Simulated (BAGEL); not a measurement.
# PBE0/6-31G(d) (density fitting with cc-pvqz-jkfit, spherical functions) run of BPH3F3 (SMILES [BH3-][P+](F)(F)F)

Aim: the energy change on altering one bond length of BPH3F3 at PBE0/6-31G* (density fitting with cc-pvqz-jkfit, spherical functions), from 2 runs. 

Program for the calculation: BAGEL 1.2.2.

### Step 1. The structure to begin with

The species is BPH3F3 (8 atoms), meant as a singlet with charge 0. As SMILES, `[BH3-][P+](F)(F)F`. The coordinates come from a PBE0-D4/def2-TZVP relaxation.

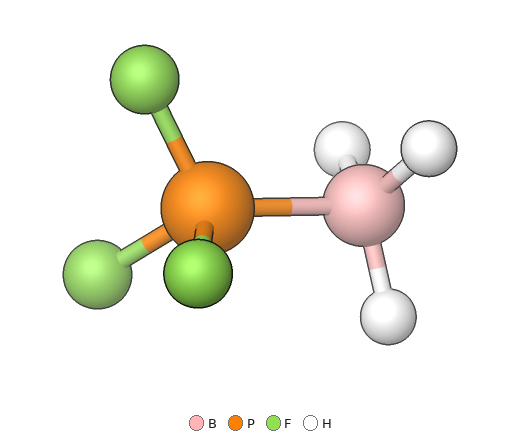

The structure, seen from a chosen angle (boron pink, phosphorus orange, fluorine green, hydrogen white).

### Step 2. A single-point energy at PBE0/6-31G(d) (density fitting with cc-pvqz-jkfit, spherical functions)

Contents of dft.json:

```json
{ "bagel" : [

{
  "title" : "molecule",
  "basis" : "6-31gs.json",
  "df_basis" : "cc-pvqz-jkfit",
  "angstrom" : true,
  "geometry" : [
    { "atom" : "B", "xyz" : [      -0.079940,       0.958130,       0.502960 ] },
    { "atom" : "P", "xyz" : [       0.055250,      -0.662160,      -0.347680 ] },
    { "atom" : "F", "xyz" : [       0.301370,      -1.910790,       0.523410 ] },
    { "atom" : "F", "xyz" : [      -1.155920,      -1.141880,      -1.173150 ] },
    { "atom" : "F", "xyz" : [       1.178770,      -0.833130,      -1.390240 ] },
    { "atom" : "H", "xyz" : [      -1.022770,       0.798330,       1.239980 ] },
    { "atom" : "H", "xyz" : [      -0.266070,       1.727350,      -0.408780 ] },
    { "atom" : "H", "xyz" : [       0.989320,       1.064150,       1.053500 ] }
  ]
},

{ "title" : "ks", "xc_func" : "pbe0" },

{ "title" : "print", "file" : "orbitals.molden", "orbitals" : true }

]}
```

The basis set 6-31G* is read from a file made from the Basis Set Exchange's data (not shown).

Command:

```bash
$ BAGEL_NUM_THREADS=1 BAGEL dft.json > dft.out
```

The log of the run:

```text
* using 1 threads per process

  ===============================================================
  ===============================================================

  *** Geometry ***

  { "atom" : "B", "xyz" : [     -0.151065,      1.810603,      0.950457 ] },
  { "atom" : "P", "xyz" : [      0.104407,     -1.251301,     -0.657020 ] },
  { "atom" : "F", "xyz" : [      0.569507,     -3.610870,      0.989102 ] },
  { "atom" : "F", "xyz" : [     -2.184372,     -2.157840,     -2.216932 ] },
  { "atom" : "F", "xyz" : [      2.227552,     -1.574388,     -2.627173 ] },
  { "atom" : "H", "xyz" : [     -1.932755,      1.508625,      2.343223 ] },
  { "atom" : "H", "xyz" : [     -0.502799,      3.264218,     -0.772482 ] },
  { "atom" : "H", "xyz" : [      1.869544,      2.010952,      1.990826 ] },

  Number of auxiliary basis functions:      725

  Since a DF basis is specified, we compute 2- and 3-index integrals:
    o Being stored without compression. Storage requirement is 0.037 GB

  Number of basis functions:       80
  Number of electrons      :       50

    * METHOD: MOLECULE                             0.58

  *** Kohn-Sham DFT ***

    * Removing 15024 points whose weight is below 1.00e-10
    * Grid points: 104224

  === Nuclear Repulsion ===
   269.8580795941

       - DIIS with orbital gradients will be used.

  === KS iteration (pbe0 / 6-31gs.json) ===
      0       -631.49476204          0.13122663           0.41
      1       -510.84507136          0.18954752           0.40
      2       -600.20011620          0.14839301           0.40
      3       -658.81518873          0.06762459           0.41
      4       -666.27892829          0.04216523           0.41
      5       -667.08776194          0.00973625           0.40
      6       -667.12073810          0.00514392           0.40
      7       -667.13241218          0.00188213           0.39
      8       -667.13390215          0.00116363           0.37
      9       -667.13449783          0.00024935           0.39
     10       -667.13452828          0.00005751           0.39
     11       -667.13452983          0.00000695           0.40
     12       -667.13452985          0.00000433           0.41
     13       -667.13452985          0.00000073           0.40
     14       -667.13452985          0.00000024           0.40
     15       -667.13452985          0.00000009           0.41
     16       -667.13452985          0.00000001           0.39
     17       -667.13452985          0.00000000           0.39
    * SCF iteration converged.

    * Permanent dipole moment:
           (   -0.054847,     0.657326,     0.345145) a.u.

    * METHOD: KS                                   7.72

    * METHOD: PRINT                                0.02

  ===============================================================
```

It took 8.7 s on 1 thread of Arm Neoverse V1, shared host; peak memory 0.43 GiB.

### Step 3. The distorted shape at the same level

Contents of input.json:

```json
{ "bagel" : [

{
  "title" : "molecule",
  "basis" : "6-31gs.json",
  "df_basis" : "cc-pvqz-jkfit",
  "angstrom" : true,
  "geometry" : [
    { "atom" : "B", "xyz" : [   -0.641672,    1.043611,    1.024214 ] },
    { "atom" : "P", "xyz" : [   -0.506482,   -0.576679,    0.173574 ] },
    { "atom" : "F", "xyz" : [   -0.260362,   -1.825309,    1.044664 ] },
    { "atom" : "F", "xyz" : [   -1.717652,   -1.056399,   -0.651896 ] },
    { "atom" : "F", "xyz" : [    1.178770,   -0.833130,   -1.390240 ] },
    { "atom" : "H", "xyz" : [   -1.584502,    0.883811,    1.761234 ] },
    { "atom" : "H", "xyz" : [   -0.827802,    1.812831,    0.112474 ] },
    { "atom" : "H", "xyz" : [    0.427588,    1.149631,    1.574754 ] }
  ]
},
{ "title" : "ks", "xc_func" : "pbe0" },
{ "title" : "print", "file" : "orbitals.molden", "orbitals" : true }

]}
```

The basis set 6-31G* is read from a file made from the Basis Set Exchange's data (not shown).

Command:

```bash
$ BAGEL_NUM_THREADS=1 BAGEL input.json > input.out
```

The log of the run:

```text
* using 1 threads per process

  ===============================================================
  ===============================================================

  *** Geometry ***

  { "atom" : "B", "xyz" : [     -1.212584,      1.972139,      1.935484 ] },
  { "atom" : "P", "xyz" : [     -0.957112,     -1.089765,      0.328007 ] },
  { "atom" : "F", "xyz" : [     -0.492013,     -3.449334,      1.974129 ] },
  { "atom" : "F", "xyz" : [     -3.245892,     -1.996305,     -1.231905 ] },
  { "atom" : "F", "xyz" : [      2.227552,     -1.574388,     -2.627173 ] },
  { "atom" : "H", "xyz" : [     -2.994275,      1.670161,      3.328250 ] },
  { "atom" : "H", "xyz" : [     -1.564319,      3.425754,      0.212545 ] },
  { "atom" : "H", "xyz" : [      0.808024,      2.172488,      2.975854 ] },

  Number of auxiliary basis functions:      725

  Since a DF basis is specified, we compute 2- and 3-index integrals:
    o Being stored without compression. Storage requirement is 0.037 GB

  Number of basis functions:       80
  Number of electrons      :       50

    * METHOD: MOLECULE                             0.59

  *** Kohn-Sham DFT ***

    * Removing 14096 points whose weight is below 1.00e-10
    * Grid points: 105152

  === Nuclear Repulsion ===
   244.5718213901

       - DIIS with orbital gradients will be used.

  === KS iteration (pbe0 / 6-31gs.json) ===
      0       -614.32238512          0.11647465           0.42
      1       -471.74604537          0.20372656           0.42
      2       -563.20275402          0.16202662           0.40
      3       -656.55394509          0.13827161           0.40
      4       -665.93109469          0.04762680           0.38
      5       -666.13429667          0.04278776           0.39
      6       -666.52162830          0.02817187           0.40
      7       -666.89017120          0.01401064           0.39
      8       -667.00691550          0.00162911           0.40
      9       -667.00835928          0.00037529           0.39
     10       -667.00844318          0.00010509           0.42
     11       -667.00844615          0.00008094           0.41
     12       -667.00845022          0.00001625           0.40
     13       -667.00845044          0.00000391           0.39
     14       -667.00845045          0.00000188           0.38
     15       -667.00845046          0.00000055           0.39
     16       -667.00845046          0.00000028           0.39
     17       -667.00845046          0.00000014           0.40
     18       -667.00845046          0.00000010           0.40
     19       -667.00845046          0.00000004           0.40
     20       -667.00845046          0.00000002           0.40
     21       -667.00845046          0.00000001           0.40
    * SCF iteration converged.

    * Permanent dipole moment:
           (    0.881066,     0.287112,    -0.626601) a.u.

    * METHOD: KS                                   9.30

    * METHOD: PRINT                                0.02

  ===============================================================
```

Run time: 10 s. Hardware: 1 thread of Arm Neoverse V1, shared host; peak memory 0.43 GiB.

### Step 4. Summary of results

At PBE0/6-31G* (density fitting with cc-pvqz-jkfit, spherical functions):

| quantity | value |
| --- | --- |
| first shape: total energy | -667.13453 Eh |
| first shape: dipole moment | 1.89 D |
| first shape: HOMO energy | -9.55 eV |
| first shape: LUMO energy | 0.49 eV |
| first shape: HOMO–LUMO gap | 10.04 eV |
| distorted shape: total energy | -667.00845 Eh |
| distorted shape: dipole moment | 2.84 D |
| distorted shape: HOMO energy | -9.55 eV |
| distorted shape: LUMO energy | -3.98 eV |
| distorted shape: HOMO–LUMO gap | 5.57 eV |
| energy change with the P2–F5 bond stretched from 1.542 to 2.313 Å | 3.431 eV |

With the P2–F5 bond stretched from 1.542 to 2.313 Å the energy rises by 3.43 eV (79 kcal/mol). The first shape isn't relaxed at this level, so the change isn't measured from a minimum.
